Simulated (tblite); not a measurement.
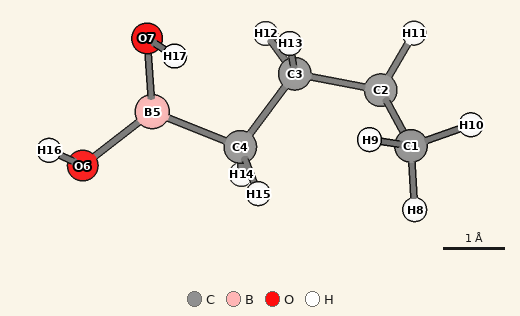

The starting structure (ball-and-stick view, seen on its broad side; atoms are numbered from 1 in the order of the input). Bond lengths as drawn: B–C 1.60 Å, B–O 1.46 to 1.49 Å, C–C 1.47 to 1.53 Å, C–H 1.09 to 1.13 Å and H–O 1.00 Å.

# Run report: C$_{4}$H$_{10}$BO$_{2}$, geometry relaxation (part 1 of 2)

- system: C$_{4}$H$_{10}$BO$_{2}$, multiplicity 2, SMILES C[CH]CCB(O)O
- method: GFN2-xTB geometry optimisation, gas phase (tblite 0.8.0)

It belongs to a series of runs on one base structure; here: H removed from sp3 C.

## Input file
```
{"job": {"kind": "relax", "xc": "GFN2-xTB", "basis": "xTB"}, "charge": 0, "multiplicity": 2}
C      2.223100     0.399300     0.661200
C      1.822400    -0.734000    -0.285000
C      0.403300    -0.531500    -0.625000
C     -0.558300    -0.524500     0.540400
B     -1.999700    -0.290000    -0.113100
O     -3.194900    -0.250700     0.723600
O     -2.068100     0.575000    -1.327000
H      2.247200     0.122500     1.718600
H      1.500600     1.253600     0.524600
H      3.213600     0.803300     0.360100
H      2.410300    -0.574500    -1.201100
H     -0.009000    -1.323700    -1.315000
H      0.295600     0.472200    -1.129300
H     -0.512800    -1.542300     0.996400
H     -0.333700     0.205600     1.328200
H     -3.778000     0.516000     0.444800
H     -1.668700     1.435600    -1.013500
```

The first line tells a small driver script what to run in tblite; the rest is the geometry in Å.

Hardware: 1 CPU thread, shared host.

Command:
```bash
OMP_NUM_THREADS=1 python <driver script> task.json out
```

## What the program printed
```
step      E/eV     max force
  0    -624.67567    3.774
  1    -625.26033    2.246
  2    -625.55959    1.990
  3    -625.66677    0.910
  4    -625.81501    1.013
  5    -625.90306    1.351
  6    -626.06306    1.339
  7    -626.16809    0.989
  8    -626.26900    0.773
  9    -626.34518    0.809
 10    -626.42805    0.829
 11    -626.46644    1.398
 12    -626.54245    0.879
 13    -626.58421    0.764
 14    -626.63387    0.437
 15    -626.64944    0.308
 16    -626.66620    0.299
 17    -626.67159    0.227
 18    -626.67761    0.256
 19    -626.68214    0.152
 20    -626.68578    0.102
 21    -626.68701    0.111
 22    -626.69035    0.115
 23    -626.69290    0.122
 24    -626.69562    0.137
 25    -626.69770    0.122
 26    -626.70000    0.117
 27    -626.70259    0.127
 28    -626.70546    0.134
 29    -626.70822    0.111
 30    -626.71069    0.114
 31    -626.71282    0.107
 32    -626.71479    0.117
 33    -626.71693    0.105
 34    -626.71960    0.136
 35    -626.72290    0.179
 36    -626.72647    0.152
 37    -626.72985    0.128
 38    -626.73276    0.127
 39    -626.73534    0.118
 40    -626.73781    0.143
 41    -626.74009    0.122
 42    -626.74194    0.137
 43    -626.74284    0.261
 44    -626.74517    0.138
 45    -626.74696    0.114
 46    -626.74877    0.130
 47    -626.75038    0.097
 48    -626.75264    0.089
 49    -626.75543    0.097
 50    -626.75822    0.107
 51    -626.75999    0.218
 52    -626.76103    0.185
 53    -626.76391    0.109
 54    -626.76706    0.176
 55    -626.77187    0.233
 56    -626.77481    0.153
 57    -626.77712    0.111
 58    -626.77908    0.094
 59    -626.78104    0.146
 60    -626.78284    0.145
 61    -626.78536    0.110
 62    -626.78747    0.108
 63    -626.78937    0.106
 64    -626.79127    0.166
 65    -626.79344    0.191
 66    -626.79549    0.165
 67    -626.79715    0.115
 68    -626.79853    0.121
 69    -626.80003    0.097
 70    -626.80170    0.124
 71    -626.80324    0.092
 72    -626.80427    0.082
 73    -626.80510    0.069
 74    -626.80585    0.067
 75    -626.80666    0.079
 76    -626.80756    0.071
 77    -626.80867    0.105
 78    -626.80967    0.082
 79    -626.81055    0.095
 80    -626.81112    0.064
 81    -626.81168    0.068
 82    -626.81200    0.051
 83    -626.81225    0.033
 84    -626.81241    0.028
 85    -626.81263    0.041
 86    -626.81295    0.056
 87    -626.81326    0.046
 88    -626.81342    0.023
 89    -626.81348    0.018
 90    -626.81352    0.019
 91    -626.81356    0.017
 92    -626.81360    0.014
 93    -626.81363    0.015
 94    -626.81365    0.014
 95    -626.81367    0.014
 96    -626.81371    0.013
 97    -626.81374    0.014
 98    -626.81378    0.014
 99    -626.81381    0.015
100    -626.81384    0.017
101    -626.81388    0.016
102    -626.81395    0.019
103    -626.81404    0.023
104    -626.81412    0.027
105    -626.81419    0.027
106    -626.81425    0.023
107    -626.81435    0.023
108    -626.81453    0.035
109    -626.81480    0.046
110    -626.81509    0.045
111    -626.81537    0.045
112    -626.81569    0.055
113    -626.81611    0.052
114    -626.81648    0.049
115    -626.81676    0.040
116    -626.81698    0.062
117    -626.81731    0.044
118    -626.81780    0.042
119    -626.81829    0.048
120    -626.81853    0.034
121    -626.81863    0.042
122    -626.81868    0.033
123    -626.81878    0.018
124    -626.81881    0.016
125    -626.81887    0.015
126    -626.81889    0.012
127    -626.81891    0.009
```

## Trajectory as extended XYZ (Å, eV, eV/Å), 13 of the 128 frames kept, from step=0 to step=127
```
17
Properties=species:S:1:pos:R:3:forces:R:3 step=0 energy=-624.67567
C     2.2231    0.3993    0.6612    0.4310   0.3880  -0.3060
C     1.8224   -0.7340   -0.2850    0.4630   2.8080  -0.5110
C     0.4033   -0.5315   -0.6250   -0.7640  -0.7680  -0.9360
C    -0.5583   -0.5245    0.5404   -0.9590  -1.6190   0.1490
B    -1.9997   -0.2900   -0.1131   -2.3200   2.8070   0.9920
O    -3.1949   -0.2507    0.7236    1.4470   1.0660  -2.0350
O    -2.0681    0.5750   -1.3270    0.4420   0.1350   2.4320
H     2.2472    0.1225    1.7186   -0.0140   0.0380  -0.2540
H     1.5006    1.2536    0.5246    0.6220  -0.7310   0.3900
H     3.2136    0.8033    0.3601   -0.4400  -0.4020   0.4720
H     2.4103   -0.5745   -1.2011    0.1610  -1.1140   0.3140
H    -0.0090   -1.3237   -1.3150    0.6890   0.7920   0.2590
H     0.2956    0.4722   -1.1293    0.2050  -0.8540  -0.0360
H    -0.5128   -1.5423    0.9964    0.0020   0.7350   0.0490
H    -0.3337    0.2056    1.3282   -0.1210  -0.2090  -0.3180
H    -3.7780    0.5160    0.4448    0.7340  -1.6550   0.2250
H    -1.6687    1.4356   -1.0135   -0.5790  -1.4180  -0.8870
17
Properties=species:S:1:pos:R:3:forces:R:3 step=11 energy=-626.46644
C     2.3010    0.5027    0.6448   -0.0010  -0.0540   0.1710
C     1.8215   -0.4352   -0.3910   -0.0550  -0.0440  -0.4430
C     0.3774   -0.5351   -0.7209   -0.2790   0.0170   0.2030
C    -0.6202   -0.5553    0.4858    0.1510   0.1090  -0.0940
B    -2.0801   -0.0039    0.0565    0.2660   0.4800   0.4740
O    -3.1712   -0.1814    0.8389   -0.2890  -0.5720  -0.3450
O    -2.2963    0.8649   -0.9646    0.8120   0.8180  -0.7910
H     2.2610    0.0138    1.6149    0.0090  -0.1130   0.3860
H     1.6865    1.3950    0.7334   -0.2530   0.0770  -0.1350
H     3.3217    0.8348    0.5174    0.2950  -0.1120  -0.2880
H     2.5225   -0.9277   -1.0661   -0.2150   0.2220   0.4240
H     0.2233   -1.3867   -1.4003   -0.1270   0.1270   0.3340
H     0.0649    0.3627   -1.2887    0.3000  -0.0350  -0.1300
H    -0.6677   -1.5368    0.9711    0.0380   0.1350  -0.3060
H    -0.2365    0.1220    1.2685   -0.1280  -0.1690  -0.3250
H    -3.9677    0.1415    0.3921    0.3220   0.0080   0.3850
H    -1.5472    1.3367   -1.4028   -0.8470  -0.8940   0.4820
17
Properties=species:S:1:pos:R:3:forces:R:3 step=21 energy=-626.68701
C     2.2987    0.4998    0.6695    0.0170  -0.0100   0.0330
C     1.7953   -0.4150   -0.3789    0.0300   0.0010   0.0450
C     0.3599   -0.4942   -0.7342    0.0550  -0.0110  -0.0410
C    -0.6215   -0.4917    0.4549   -0.0260   0.0050  -0.0370
B    -2.0739    0.0670    0.0793   -0.0910   0.0460  -0.0240
O    -3.1576   -0.3204    0.7857    0.0380  -0.0090   0.0460
O    -2.2978    0.9648   -0.9180   -0.0330   0.0410  -0.0980
H     2.2802    0.0237    1.6579    0.0070   0.0020   0.0170
H     1.6848    1.4013    0.7437    0.0470  -0.0320  -0.0330
H     3.3328    0.7820    0.4744   -0.0310   0.0230  -0.0060
H     2.5102   -0.9471   -0.9839   -0.0500  -0.0340   0.0560
H     0.1843   -1.3875   -1.3364   -0.0160   0.0050  -0.0650
H     0.1178    0.3693   -1.3832    0.0390  -0.0140   0.0110
H    -0.6980   -1.4975    0.8653    0.0480  -0.0070   0.0120
H    -0.2160    0.1284    1.2554   -0.0220   0.0290  -0.0130
H    -3.9627    0.1087    0.4879    0.0190  -0.0600   0.0470
H    -1.5437    1.2206   -1.4503   -0.0300   0.0250   0.0500
17
Properties=species:S:1:pos:R:3:forces:R:3 step=32 energy=-626.71479
C     2.3077    0.4845    0.6822    0.0280   0.0340   0.0470
C     1.7958   -0.4583   -0.3348    0.0440   0.0180  -0.0240
C     0.3813   -0.4687   -0.7699   -0.0310  -0.0160   0.0090
C    -0.6320   -0.4529    0.3906   -0.0090   0.0180   0.0640
B    -2.1023    0.0772    0.0469    0.0000  -0.0240  -0.0720
O    -3.1210   -0.3541    0.8172   -0.0100  -0.0450  -0.0010
O    -2.3625    0.9751   -0.9432   -0.0020   0.0410  -0.0010
H     2.3109    0.0422    1.6864   -0.0310  -0.0200   0.0060
H     1.6970    1.3868    0.7311    0.0090   0.0040  -0.0040
H     3.3390    0.7628    0.4677    0.0140   0.0250  -0.0270
H     2.5059   -1.0740   -0.8564   -0.0040  -0.0900   0.0190
H     0.1995   -1.3491   -1.3863   -0.0260  -0.0070  -0.0990
H     0.1937    0.4121   -1.4083    0.0100   0.0500  -0.0140
H    -0.6880   -1.4504    0.8235    0.0380   0.0070   0.0530
H    -0.2489    0.2006    1.1748    0.0330  -0.0030   0.0780
H    -3.9845    0.0042    0.6073    0.0470   0.0450  -0.0540
H    -1.5986    1.2741   -1.4397   -0.1090  -0.0380   0.0190
17
Properties=species:S:1:pos:R:3:forces:R:3 step=42 energy=-626.74194
C     2.3276    0.4686    0.6739    0.0260   0.0150   0.0100
C     1.8084   -0.4984   -0.3168    0.0440  -0.0310  -0.0910
C     0.4140   -0.4141   -0.8076   -0.0910   0.0030   0.0300
C    -0.6129   -0.4070    0.3504   -0.0560   0.0070   0.0720
B    -2.1117    0.0556    0.0259   -0.0270  -0.0470  -0.0340
O    -3.0941   -0.4430    0.8068    0.0140   0.0520   0.0370
O    -2.4701    0.9673   -0.9204    0.0820  -0.0040  -0.0090
H     2.3306    0.0382    1.6816    0.0080   0.0060   0.0660
H     1.7213    1.3711    0.6988   -0.0360   0.0320   0.0000
H     3.3573    0.7528    0.4584    0.0750  -0.0410  -0.0550
H     2.4532   -1.3057   -0.6274   -0.1250   0.0440   0.0360
H     0.1936   -1.2460   -1.4783    0.0180   0.0110  -0.0100
H     0.2791    0.5152   -1.3844    0.0210   0.0260   0.0290
H    -0.6268   -1.3875    0.8258    0.0220  -0.0350  -0.0540
H    -0.2547    0.2791    1.1203    0.0320   0.0420   0.0200
H    -3.9555   -0.0542    0.6456   -0.0040  -0.0580  -0.0520
H    -1.7664    1.3200   -1.4634   -0.0030  -0.0240   0.0060
17
Properties=species:S:1:pos:R:3:forces:R:3 step=53 energy=-626.76391
C     2.3609    0.4577    0.6550    0.0220   0.0310  -0.0340
C     1.7947   -0.5047   -0.3157   -0.0950   0.0050   0.0530
C     0.4134   -0.3331   -0.8155   -0.1000   0.0080   0.0230
C    -0.5996   -0.3737    0.3558   -0.0570   0.0110   0.0340
B    -2.1123    0.0413    0.0299   -0.0280  -0.0360   0.0130
O    -3.0840   -0.4724    0.8139    0.0260  -0.0550  -0.0210
O    -2.4979    0.9260   -0.9297    0.0190  -0.0350  -0.0180
H     2.3689    0.0617    1.6774    0.0310  -0.0670  -0.0180
H     1.7839    1.3787    0.6671    0.0160   0.0750  -0.0480
H     3.3946    0.6936    0.4025    0.0940   0.0170   0.0210
H     2.2840   -1.4543   -0.4366    0.0470  -0.0240  -0.0170
H     0.1621   -1.1218   -1.5259    0.0150   0.0370  -0.0490
H     0.3092    0.6348   -1.3243    0.0470   0.0100   0.0130
H    -0.5577   -1.3671    0.8020   -0.0850   0.0100   0.0210
H    -0.2505    0.3152    1.1278    0.0090   0.0060   0.0320
H    -3.9630   -0.1639    0.5899   -0.0210   0.0140   0.0130
H    -1.8138    1.2940   -1.4846    0.0600  -0.0080  -0.0170
```

The GFN2-xTB geometry optimisation behind this (17 atoms in its input) took 0.7 s (wall time) on one thread of Arm Neoverse V1, with a peak memory of 0.18 GiB. The machine was shared, so the time is rough.
